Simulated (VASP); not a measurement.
# Cu: density of states

Cu, cubic, space group Fm3̄m (No. 225), a = 3.563 Å. Calculated in VASP with the PBEsol functional (a plane-wave cutoff of 450 eV and 36 × 36 × 36 k-points). The cell was relaxed with PBEsol. Zero is the Fermi level.

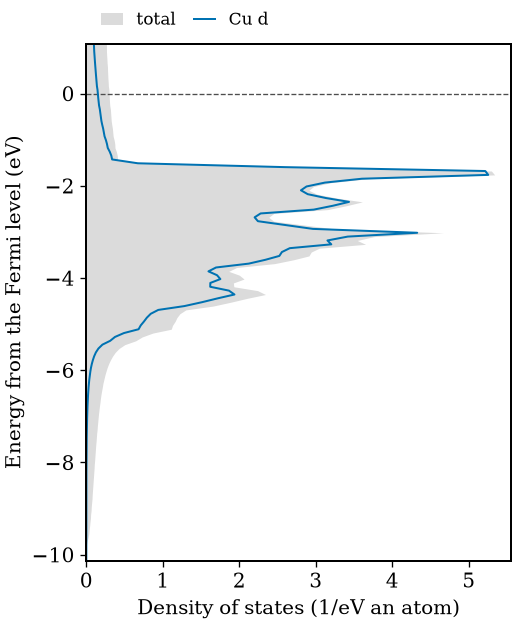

The density of states at the Fermi level is 0.30 per eV and atom. That is little beside the 1.2 that the 2 eV below average. By $\gamma = \pi^2 k_B^2 N(E_F)/3$ this means an electronic heat capacity of 0.70 mJ/(mol K²) times the temperature, before electron–phonon coupling raises it. The filled states reach without a break from zero down to about −9.6 eV and hold 11 electrons an atom; taken together they are mostly Cu d (about 85 %). Shares are parts of the total, and like the curves by orbital they count only what lies inside spheres round the atoms.

Run time: 72 s on 2 MPI ranks of AMD EPYC 7R43 (Zen 3), shared host (VASP, SCF and DOS, PBEsol, Cu, 1 atom, k-mesh 36×36×36, cutoff 450 eV).
